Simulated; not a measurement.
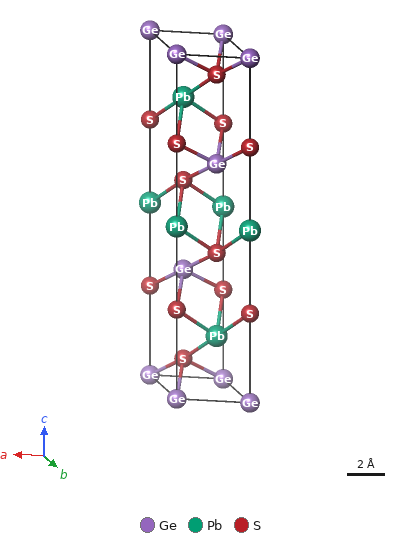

Fig. 1: The structure as given in the input (ball-and-stick view of the cell 3 times as large as that of the calculation, set on its symmetry axes, seen at an oblique angle). An atom can appear more than once, as a periodic image. Near neighbours in the periodic cell (some may lie outside the picture): Ge has 6 S at 2.75 Å; Pb has 6 S at 2.95 Å; S has 3 Ge at 2.75 Å and 3 Pb at 2.95 Å.

## Wannier-function calculation, with input and output: GePbS2

System: GePbS2 (R-3m, 4 atoms in the cell).
Method: maximally localised Wannier functions of PBE bands, plane waves, PAW, no spin polarisation.

The structure was built on a prototype by a generator; it need not be a known phase. The geometry comes from this level: r2SCAN. It belongs to a series of runs on one base structure; here: all s p, disentangled.

## Input file
```yaml
crystal:
  lattice:
    - [2.0046970688, 1.1574123923, 6.6252422554]
    - [-2.0046970688, 1.1574123923, 6.6252422554]
    - [0.0, -2.3148247846, 6.6252422554]
  atoms:
    - { symbol: Ge, position: [1.0, 0.0, 0.0] }
    - { symbol: Pb, position: [0.5, 0.5, 0.5] }
    - { symbol: S, position: [0.2589414227, 0.2589414227, 0.2589414227] }
    - { symbol: S, position: [0.7410585773, 0.7410585773, 0.7410585773] }
kpoints:
  mp_grid: { grid: [6, 6, 6] }
  band_path:
    path:
      - [[0.0, 0.0, 0.0], [0.5, 0.5, 0.5], [0.8129872194644, 0.1870127805356, 0.5]]
      - [[0.5, -0.1870127805356, 0.1870127805356], [0.5, 1.149457229255e-16, -6.175175937802e-17], [0.0, 0.0, 0.0], [0.3435063902678, -0.3435063902678, 1.12513183459e-17]]
      - [[0.6564936097322, 8.853346000819e-17, 0.3435063902678], [0.5, 1.785446708678e-17, 0.5], [0.0, 0.0, 0.0]]
    npoints: 10
hamiltonian:
  xc: pbe
scf:
  occupations: { method: fermi_dirac, width: 0.02 }
  n_extra_bands: 16
output:
  forces: false
  stress: false
  eigenvalues: true
  wannier:
    kmesh: [6, 6, 6]
    projections:
      - { species: S, l: s, shell: 3 }
      - { species: S, l: p, shell: 3 }
      - { species: Pb, l: s, shell: 6 }
      - { species: Pb, l: p, shell: 6 }
      - { species: Ge, l: s, shell: 4 }
      - { species: Ge, l: p, shell: 4 }
    minimise: true
    write_hr: true
    conv_tol: 1.0e-08
    max_iter: 3000
    disentanglement: { window: [-17.43, 24.68], frozen_window: [0.57, 10.18] }
```

## File wannier.win
```
! dft wannier90 interface
! projections by site (counted from 0) and shell: 2 3S, 3 3S, 2 3P, 3 3P, 1 6S, 1 6P, 0 4S, 0 4P
! states of the run's bands (counted from 1): 4-5, 11-43
num_bands = 35
num_wann  = 16
num_iter  = 2000
conv_tol = 1e-8
conv_window = 5
dis_win_min = -17.43
dis_win_max = 24.68
dis_froz_min = 0.57
dis_froz_max = 10.18
dis_num_iter = 10000
guiding_centres = true
write_hr = true

begin unit_cell_cart
Ang
         2.00469706878672       1.1574123923076671             6.6252422554
        -2.00469706878672       1.1574123923076671             6.6252422554
                      0.0      -2.3148247846153343             6.6252422554
end unit_cell_cart

begin atoms_frac
Ge                       1.0                      0.0                      0.0
Pb                       0.5                      0.5                      0.5
S               0.2589414227             0.2589414227             0.2589414227
S               0.7410585773             0.7410585773             0.7410585773
end atoms_frac

mp_grid = 6 6 6
```

Command:
```bash
dft run input.yaml --threads 4 --pin off --max-ram 3686MiB --backend cpu --events-out ev --progress --plain --runs-dir out
```

## Log
```
basis.fft_grid_basis auto: the FFT boxes are laid along the combinations [[1, 0, -1], [0, 1, -1], [0, 0, 1]] of the cell's own vectors, 4.009, 4.009 and 7.018 Å long. The dense box has 27×27×48 points. Along the cell's own vectors, as sized, it would have 48×48×48, 3.16 times as many. Of the 12 symmetry operations that the crystal satisfies within crystal.symmetry.tolerance (time reversal apart; of a slab, those that keep its plane) the dense box along the cell's own vectors carries 12, and the one as laid loses 8 of those. basis.fft_grid_basis: typed keeps the cell's own vectors: state it where this run's energies or levels are differenced outside the engine with another run's, or held beside a run that keeps those vectors.
scf.n_extra_bands = 16 over 20 filled bands (N_el = 40.0): the run solves 36 bands
Engine: dft, aarch64-unknown-linux-gnu
Pseudopotentials: kind: paw
Pseudopotential: Ge, paw, valence charge 14, recommended cutoff 420 eV (normal), Ge.paw
Pseudopotential: Pb, paw, valence charge 14, recommended cutoff 420 eV (normal), Pb.paw
Pseudopotential: S, paw, valence charge 6, recommended cutoff 420 eV (normal), S.paw
Functional definition: PBE
  parameter kappa = 0.804
  parameter beta = 0.06672455060314922
  exchange = pbe_x(kappa = kappa, mu = beta*pi^2/3)
  correlation = pbe_c(beta = beta)
Crystal: 4 atoms, lattice volume = 92.234 Å³
Basis set: ecut = 420 eV, 1799 PW (Γ), FFT grids on a1−a3, a2−a3, a3
Bands: 36, of which v1, the nominal top of the filled ones, is band 20 counted from 1 (19 counted from 0)
Symmetry: 12 space group operations
Space group: R-3m (ITA 166), of the structure as read, at distance tolerance 4.5e-5 Å
k-points: 32 of 216
Non-local potential: Ge, projectors of the file, l = 0: 2, l = 1: 2, l = 2: 3, l = 3: 1
Non-local potential: Pb, projectors of the file, l = 0: 2, l = 1: 2, l = 2: 2, l = 3: 2
Non-local potential: S, projectors of the file, l = 0: 2, l = 1: 2, l = 2: 2
PAW form: soft (Blöchl's): semilocal exchange-correlation on the pseudo side does not see the compensation charge
PAW one-centre angular grid: Ge, 590 points (default); XC on 64 Gauss nodes
PAW one-centre angular grid: Pb, 590 points (default); XC on 64 Gauss nodes
PAW one-centre angular grid: S, 110 points (default); XC on 64 Gauss nodes
Initial density: superposition of atomic densities (neutral atoms: chi_scale 0, normalization atom), corrected by the library's trained network
Initial wavefunctions: pseudopotential atomic-orbital guess
Functional: x = pbe(κ = 0.804, μ = 0.2195149727645171), c = pbe(β = 0.06672455060314922)
SCF iter   1: F=—  HF=-18006.920262 eV  |F-HF|=—  |Δ(HF+E_count)|=         —  Δρ=1.63e-3  dr2=5.43e-3  ethr=1.77e-3  ⟨swp⟩=7.4  Hψ=5688  notcnv=0  defer=110
preconditioner: auto → Resta (q_TF=auto, 2.374 Å⁻¹)  ε∞=2.5  [insulator: Δε(μ)=0.128 eV  Ē_g=17.148 eV  σ=0.020 eV  W_gap=0.92  n_scr=22 (ndim 8)  ℏωp=21.2 eV  f_vac=0.000  D(μ)=0.11/eV (n_scr^D=0)  ε∞_Penn≈2.5]
SCF iter   2: F=—  HF=-18006.918146 eV  |F-HF|=—  |Δ(HF+E_count)|=   2.12e-3  Δρ=9.10e-4  dr2=1.44e-3  ethr=1.36e-5  ⟨swp⟩=2.0  Hψ=1816  notcnv=0  defer=263
SCF iter   3: F=—  HF=-18006.917982 eV  |F-HF|=—  |Δ(HF+E_count)|=   1.64e-4  Δρ=2.51e-4  dr2=8.87e-5  ethr=3.60e-6  ⟨swp⟩=2.2  Hψ=1192  notcnv=0  defer=263
SCF iter   4: F=—  HF=-18006.917965 eV  |F-HF|=—  |Δ(HF+E_count)|=   1.67e-5  Δρ=8.25e-5  dr2=7.23e-6  ethr=2.22e-7  ⟨swp⟩=2.0  Hψ=1499  notcnv=0  defer=263
SCF iter   5: F=—  HF=-18006.917966 eV  |F-HF|=—  |Δ(HF+E_count)|=   2.27e-7  Δρ=2.48e-5  dr2=4.09e-7  ethr=1.81e-8  ⟨swp⟩=2.0  Hψ=1511  notcnv=0  defer=263
SCF iter   6: F=-18006.917965 eV  HF=-18006.917965 eV  |F-HF|=1.91e-8  |Δ(HF+E_count)|=   2.14e-7  Δρ=7.63e-6  dr2=4.11e-8  ethr=2.50e-10  ⟨swp⟩=8.8  Hψ=5243  notcnv=0
SCF 1 converged in 6 iterations: F = -18006.917965 eV  dr2 = 4.11e-8
  greatest PAW one-centre occupation: 0.998 electrons in one spin orbital (limit 2), on the Ge atom at site 0 (counted from 0), in its partial waves of l = 2
NSCF: frozen V_eff on 73 k-points
NSCF: frozen V_eff on 35 k-points
the Wannier pass solved 35 of the 216 points of its mesh, and has the states at the others by symmetry: states obtained by the crystal's operations at points that were solved too leave a residual of 2.72e-13 eV (read by the count's bands and the next), within 8.33e-6 eV
NSCF: frozen V_eff on 35 k-points
the Wannier pass solved 35 of the 216 points of its mesh, and has the states at the others by symmetry: states obtained by the crystal's operations at points that were solved too leave a residual of 3.61e-13 eV (read by the count's bands and the next), within 8.33e-6 eV
SCF converged after 6 iterations
Free energy (F): -18006.917965 eV
Harris-Foulkes:  -18006.917965 eV  (|F-HF|=1.91e-8)
Internal energy: -18006.917708 eV  (E = F + TS)
E sigma→0 (E₀):  -18006.917837 eV
Entropy (-TS):   -0.000257 eV (-0.064 meV/atom)
Fermi energy:    8.624360 eV
--- Per-component energies (eV) ---
  E_band       = -196.894894
  E_kinetic    = 608.337683
  E_local      = -3750.095973  (includes V_loc(G=0)·N_el)
  E_nonlocal   = 819.705210
  E_hartree    = 1568.898837
  E_xc         = -490.586022
  E_vxc        = -371.443100  (∫ρ·V_xc dr)
  E_paw        = -13617.014528  (= ΣΔE_a)
  E_vpaw       = -641.205616  (= ΣTr[D̂ρ^β])
  E_aug_tail   = 0.000381  (compensation charges beyond the density's cutoff)
  E_ewald      = -3146.163296
  E_smearing   = -0.000257  (= −TS)
  E_closure    = -0.000000  (closes the sum)
  Σ components = -18006.917965   (vs F -18006.917965, Δ=0.00e0)
--- Band table (eV; the first three rows and the last of 32) ---
  k-point 0: bands = ["-16.4047", "-16.4027", "-16.4027", "-16.3999", "-16.3999", "-8.5645", "-8.5645", "-8.5324", "-8.4984", "-8.4984", "-5.6736", "-4.2120", "-0.7295", "2.9363", "6.1276", "6.1480", "6.1480", "6.4253", "6.4253", "8.5465", "8.8082", "10.0217", "10.0217", "13.4075", "13.5583", "13.5583", "14.9947", "14.9947", "15.0585", "17.2970", "17.2970", "17.5793", "17.6950", "18.6863", "19.0269", "19.0269"]
  k-point 1: bands = ["-16.4043", "-16.4036", "-16.4025", "-16.4000", "-16.3990", "-8.5769", "-8.5456", "-8.5217", "-8.5159", "-8.5012", "-5.4308", "-4.0884", "-0.4504", "2.0890", "4.8335", "5.7975", "6.0698", "6.2174", "6.9546", "7.4524", "9.9566", "10.6324", "11.1534", "12.0529", "12.8369", "12.9476", "14.4001", "15.9630", "16.1000", "16.9533", "17.9194", "18.0081", "18.4113", "18.6352", "19.5165", "20.5834"]
  k-point 2: bands = ["-16.4064", "-16.4030", "-16.4026", "-16.3997", "-16.3966", "-8.6144", "-8.5453", "-8.5153", "-8.4990", "-8.4926", "-4.7755", "-3.8805", "0.0437", "0.8484", "3.4656", "5.2866", "5.6132", "5.8266", "6.3328", "6.9999", "10.3237", "11.1540", "11.6133", "12.2549", "12.3653", "13.5936", "14.0757", "15.5883", "17.5847", "17.9750", "18.4592", "18.7409", "20.0462", "20.4338", "20.7532", "22.5567"]
  k-point 31: bands = ["-16.4047", "-16.4027", "-16.4027", "-16.3999", "-16.3999", "-8.5645", "-8.5645", "-8.5312", "-8.4984", "-8.4984", "-5.2431", "-4.9450", "0.6164", "1.4324", "6.2363", "6.2363", "6.2618", "6.2618", "6.9849", "7.7207", "10.2683", "10.8929", "10.8929", "11.3519", "11.9030", "11.9030", "15.3261", "15.6494", "15.8961", "15.8961", "16.9320", "16.9320", "20.0786", "20.0786", "20.5774", "20.6412"]
Wannier search: line search 1 of at most 3000: gauge-dependent spread (as the search counts it) 9.0087760 Å², largest recent change 2.2e0 Å² and fall left 2.6e-3 Å² against conv_tol 1.0e-8 Å², 0 stops escaped
```

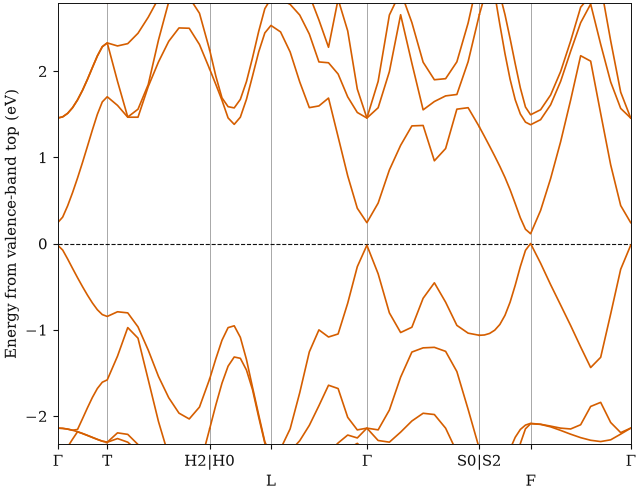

Fig. 2: Band structure along Γ–T–H2|H0–L–Γ–S0|S2–F–Γ, with energies from the valence-band top. There is a gap of 0.11 eV on this path, direct, at F.

## Key numbers

```csv
quantity,value
outcome,converged
space group (tolerance 0.01 Å),R-3m (166)
electrons treated,40
free energy,−18006.9180 eV
total spread of the Wannier functions,23.738 Å²
Fermi energy,8.624 eV
band gap,0.11 eV
hardware,"4 threads of Arm Neoverse V1, 24 GiB of memory available, shared host"
wall time,15 s (CPU time 55 s)
peak memory,0.68 GiB
```

## Remarks

Spin–orbit coupling is left out, which matters for Pb.
